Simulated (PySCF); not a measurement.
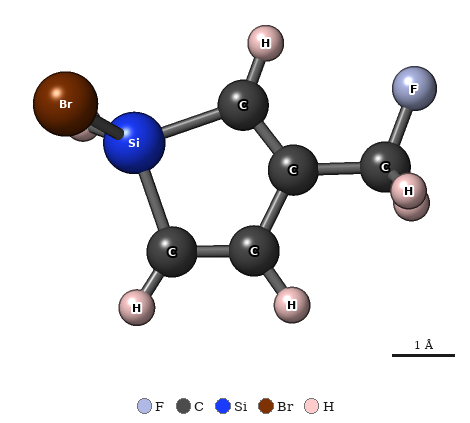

**Figure 1.** The input geometry (ball-and-stick view, seen on its broad side). Bond lengths as drawn: Br–Si 2.22 Å, C–C 1.34 to 1.50 Å, C–F 1.37 Å, C–H 1.08 to 1.10 Å, C–Si 1.88 Å and H–Si 1.45 Å.

## NMR shielding calculation of C5H6BrFSi

C5H6BrFSi, computed with GIAO PBE0/pcSseg-1 NMR shielding, non-relativistic, gas phase (PySCF 2.14.0).

The geometry comes from this level: GFN2-xTB. Figures and captions count atoms from 1; the log counts them from 0 in places.

## The input
```
{"job": {"kind": "nmr", "xc": "PBE0", "basis": "pcSseg-1"}, "charge": 0, "multiplicity": 1}
F      2.860639     0.765014     0.216214
C      2.091590    -0.368576     0.223889
C      0.641166    -0.066602     0.023114
C      0.104745     1.154213    -0.103700
Si    -1.748998     0.972828    -0.334276
Br    -2.899148     1.806627     1.376401
C     -1.580475    -0.898808    -0.202544
C     -0.290299    -1.196443    -0.030748
H      2.468627    -1.016570    -0.578344
H      2.255021    -0.860256     1.191927
H      0.699103     2.050206    -0.077551
H     -2.346255     1.507134    -1.545988
H     -2.350643    -1.648241    -0.253624
H      0.094250    -2.200998     0.073065
```

The first line tells a small driver script what to run in PySCF; the rest is the geometry in Å.

Launched with:
```bash
OMP_NUM_THREADS=1 python <driver script> task.json out
```

## What the program printed
```
coarse grid: 59776 points
cycle   1  E = -3156.5033449208  dE = -6.917e-02  |g| = 8.789e-01  |ddm| = 3.693e+00
cycle   2  E = -3156.4620542838  dE =  4.129e-02  |g| = 8.307e-01  |ddm| = 1.186e+00
cycle   3  E = -3156.5669851768  dE = -1.049e-01  |g| = 2.547e-01  |ddm| = 8.427e-01
cycle   4  E = -3156.5778741206  dE = -1.089e-02  |g| = 8.485e-02  |ddm| = 2.554e-01
cycle   5  E = -3156.5796651014  dE = -1.791e-03  |g| = 2.088e-02  |ddm| = 1.037e-01
cycle   6  E = -3156.5797551940  dE = -9.009e-05  |g| = 4.607e-03  |ddm| = 1.852e-02
cycle   7  E = -3156.5797594536  dE = -4.260e-06  |g| = 1.325e-03  |ddm| = 4.687e-03
final grid: 124880 points
cycle   8  E = -3156.5797871855  dE =  5.495e-07  |g| = 1.997e-03  |ddm| = 3.240e-03
cycle   9  E = -3156.5797853550  dE =  1.831e-06  |g| = 3.315e-03  |ddm| = 4.571e-03
cycle  10  E = -3156.5797881726  dE = -2.818e-06  |g| = 3.033e-04  |ddm| = 2.908e-03
cycle  11  E = -3156.5797881964  dE = -2.379e-08  |g| = 3.633e-05  |ddm| = 3.313e-04
cycle  12  E = -3156.5797881966  dE = -1.737e-10  |g| = 8.497e-06  |ddm| = 3.088e-05
```

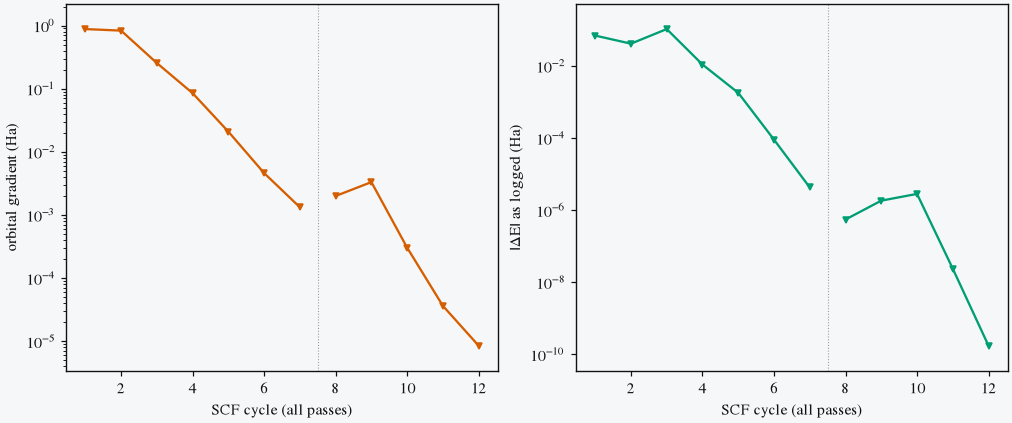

**Figure 2.** Convergence of the self-consistent field: orbital gradient and size of the energy change against the SCF cycle. The dotted line marks the change from a coarse to the final integration grid. The first 7 cycles use a coarse grid, the final grid takes over at cycle 8, and the field converges after 12 cycles in all.

```
converged SCF energy = -3156.5797881966

GIAO shielding tensors (ppm)
atom      isotropic    diamagn.    paramagn.     s11        s22        s33       span
  0 F      427.033     470.577     -43.544    408.227    413.284    459.589     51.361
  1 C       99.495     239.108    -139.613     69.210     79.843    149.432     80.222
  2 C       20.845     264.581    -243.737    -96.404     33.983    124.955    221.359
  3 C       61.721     255.597    -193.876    -36.944     45.232    176.875    213.820
  4 Si     347.619     878.503    -530.884    294.101    358.139    390.618     96.516
  5 Br    2772.332    3123.715    -351.383   2639.966   2665.974   3011.055    371.089
  6 C       47.375     260.786    -213.411    -60.956     35.850    167.229    228.185
  7 C       36.173     254.112    -217.939    -83.763     47.252    145.030    228.793
  8 H       26.262      27.453      -1.191     21.810     26.822     30.153      8.342
  9 H       26.256      27.534      -1.278     22.209     26.696     29.862      7.652
 10 H       25.582      32.007      -6.425     22.853     24.773     29.119      6.267
 11 H       25.990      27.230      -1.239     21.656     23.637     32.678     11.021
 12 H       25.414      30.371      -4.957     23.487     25.500     27.256      3.769
 13 H       24.901      32.323      -7.422     22.833     23.741     28.131      5.298
```

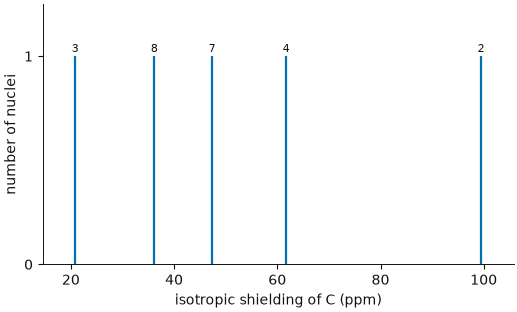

**Figure 3.** Isotropic shieldings of the carbon nuclei in this fixed geometry, labelled by atom number; shielding grows to the right, so chemical shift grows to the left. The least shielded is C3 (20.8 ppm), the most shielded C2 (99.5 ppm).

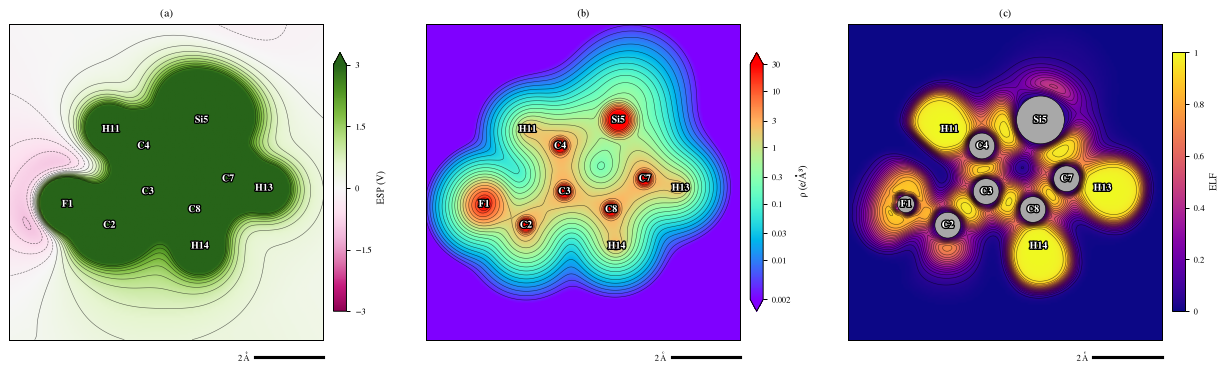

**Figure 4.** (a) molecular electrostatic potential; (b) electron density; (c) electron localisation function on the plane of atoms C8, C7 and H13. Grey discs, where drawn, cover atomic cores. C–C (1.34 Å): ρ is about 2.3 e/Å³ halfway; the ELF peaks at about 0.95 between the atoms (a double or triple bond). C–F (1.37 Å): ρ at the midpoint is about 2.1 e/Å³, with its minimum of 1.7 e/Å³ about 0.5 Å from C; the ELF peaks at about 0.85 between the atoms (a shared but strongly polarised pair). C–H (1.08 Å): ρ is about 2 e/Å³ halfway; the ELF climbs to about 1 towards the hydrogen, as it does in any bond to H (a covalent bond by its length).

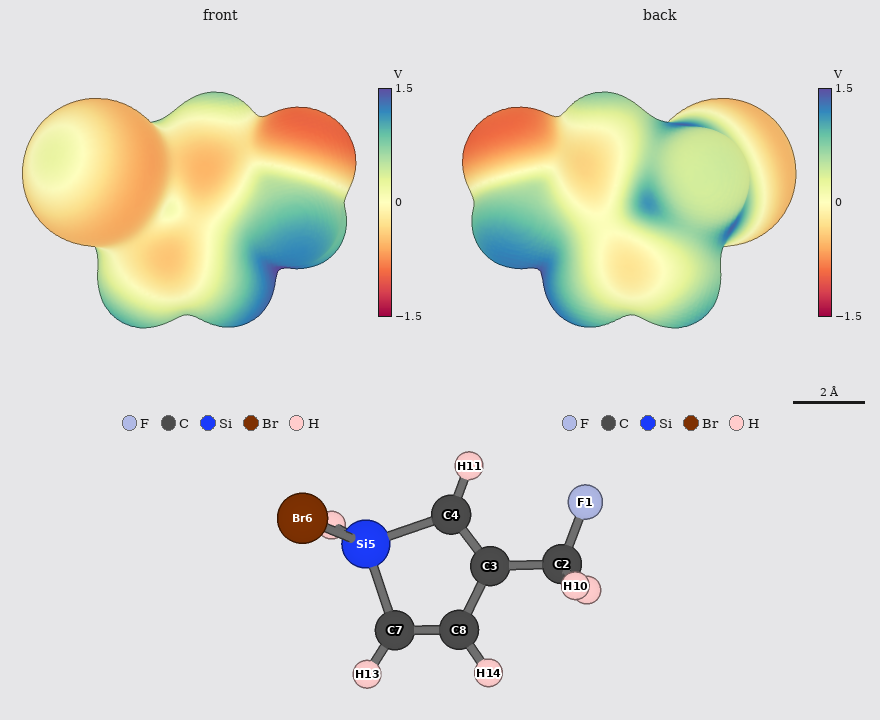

**Figure 5.** The molecular electrostatic potential painted on the density surface at 0.002 e/bohr³, seen face on and from behind; the colour scale runs from red (negative) to blue (positive). The bare structure is drawn below in the same view. Its dipole moment is 2.58 D.

## Summary

```tsv
quantity	value
outcome	converged
total energy	−3156.579788 hartree
HOMO	−7.07 eV
LUMO	−2.08 eV
dipole moment	2.58 D
isotropic shielding, F	427.0 ppm
isotropic shielding, C	20.8 to 99.5 ppm
isotropic shielding, Si	347.6 ppm
isotropic shielding, Br	2772.3 ppm
isotropic shielding, H	24.9 to 26.3 ppm
hardware	1 CPU thread, shared host
wall time	43 s
peak memory	0.94 GiB
```

## Notes

Spin–orbit coupling is left out, which matters for the heavy atoms.

Hardware: one thread of AMD EPYC 7B13. The machine was shared with other jobs.
